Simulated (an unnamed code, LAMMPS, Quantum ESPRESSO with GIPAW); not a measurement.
# Si4Al6Na9F3O20: which units give the 17O lines?

The model is a fluorine-bearing aluminosilicate glass of 42 atoms, Si4Al6Na9F3O20, relaxed by DFT. Its 17O parameters were calculated by GIPAW (PBE, shifts against liquid water), field gradients by PAW.

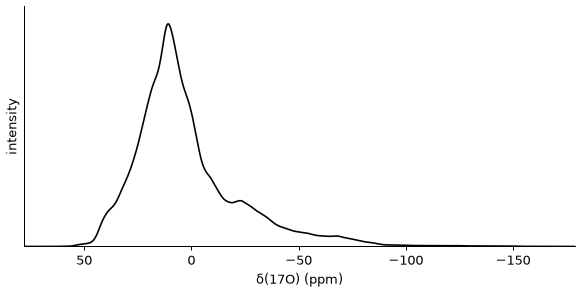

Simulated spectrum: 17O fast MAS, 9.4 T (54.3 MHz), central transition to second order, lines broadened by 4 ppm; rigid lattice, with dipolar and J couplings and satellite transitions left out. Well-separated maxima, weaker and overlapping ones left out (ppm: height): 10.5: 1.00.

```csv
line,δ_iso (ppm),|C_Q| (MHz),η_Q
1,56.7,5.41,0.62
2,54.0,6.38,0.18
3,47.6,3.82,0.52
4,46.9,2.88,0.21
5,46.0,3.25,0.37
6,43.7,5.78,0.29
7,42.4,3.87,0.25
8,39.5,4.50,0.11
9,39.0,4.61,0.26
10,38.4,3.73,0.45
11,36.5,4.12,0.46
12,35.3,4.91,0.27
13,35.3,4.77,0.24
14,34.0,3.82,0.81
15,30.1,2.57,0.63
16,25.6,2.58,0.30
17,20.9,1.80,0.98
18,20.9,2.09,0.71
19,16.5,2.27,0.35
20,14.7,2.27,0.34
```

Q: Sort the O atoms by their surroundings.

In the model: bridging Si-O-Si: lines 1, 2, 6; bridging Al-O-Si: lines 3, 7, 8, 9, 10, 11, 12, 13, 14; bridging Al-O-Al: lines 4, 15, 16, 17, 18, 19, 20; non-bridging Si-O: line 5. Some classes lie closer than the error of the calculation, or overlap, so these parameters alone don't settle every line.

```csv
atom,surroundings,further,mean bond (Å),bridge angle (°),δ_iso (ppm)
O34,bridging Si-O-Si,near 1 Na,1.691,123,56.7
O24,bridging Si-O-Si,near 1 Na,1.649,171,54.0
O40,bridging Al-O-Si,near 2 Na,1.726,128,47.6
O27,bridging Al-O-Al,near 1 Na,1.739,155,46.9
O35,non-bridging Si-O,near 4 Na,1.601,-,46.0
O37,bridging Si-O-Si,near 1 Na,1.651,140,43.7
O42,bridging Al-O-Si,near 2 Na,1.725,119,42.4
O30,bridging Al-O-Si,-,1.691,144,39.5
O36,bridging Al-O-Si,near 1 Na,1.705,133,39.0
O39,bridging Al-O-Si,near 2 Na,1.716,125,38.4
O28,bridging Al-O-Si,near 1 Na,1.706,137,36.5
O38,bridging Al-O-Si,near 1 Na,1.718,152,35.3
O26,bridging Al-O-Si,near 2 Na,1.720,156,35.3
O32,bridging Al-O-Si,near 2 Na,1.717,127,34.0
O25,bridging Al-O-Al,near 1 Na,1.741,149,30.1
O33,bridging Al-O-Al,near 3 Na,1.759,153,25.6
O41,bridging Al-O-Al,near 2 Na,1.776,113,20.9
O29,bridging Al-O-Al,near 2 Na,1.790,109,20.9
O23,bridging Al-O-Al,near 2 Na,1.770,125,16.5
O31,bridging Al-O-Al,near 2 Na,1.769,127,14.7
```

Non-bridging oxygens have smaller couplings than bridging ones (mean P_Q 3.3 against 3.9 MHz), as their bonds to the modifiers are more ionic. Al-O-Si bridges have a mean P_Q of 4.4 MHz and Si-O-Si bridges 6.0 MHz, the drop that parts them in ¹⁷O MQMAS. A cell this small, quenched at 20 K/ps, samples local units but gives no reliable shares of them. In tests on four oxide crystals this set-up gave field gradients 4 to 9 % above those of a second PAW code at oxygen, and 6 % below at Al in corundum. The response used a single k-point, (¼, ¼, ¼). In tests on three oxide cells of about 25 atoms that left errors of 1 to 3.5 ppm on Si and Al, under 1 ppm on B, Li and H and 5 to 12 ppm on O (r.m.s., against a shifted 2×2×2 mesh); other nuclei were not tested. Spans missed by up to 10 ppm on Si and Al and by tens of ppm on O, so none are given for anions. The reference line of 17O has a scatter of 5.0 ppm.

Measured cost of this study's runs, whether or not they are used above (PBE, Na9Al6Si4O20F3, 42 atoms), on shared hosts:

| program | run | k-mesh | cutoff | hardware | wall time |
| --- | --- | --- | --- | --- | --- |
| unnamed code | SCF and fields at the nuclei | 2×2×2 | 420 eV | 4 threads of Arm Neoverse V1 | 32 s |

Each time is that of one step. Some steps read the files of earlier runs, which need not all be listed here.

[Logs are printed without paths, hosts, clocks, repeated set-up lines and the standing remarks that a program may print on its own settings, such as how far it seeks lower states.]

[Hosts, paths, dates, database ids (printed as entryN), source tags and the programs' standing remarks are cut or masked in the printed files.]

[Where a shifted k mesh is named, it is that of the shielding runs; field gradients and relaxations by the unnamed code can have run on the unshifted mesh.]

[This study's Quantum ESPRESSO runs used a patched development version (8.0dev).]
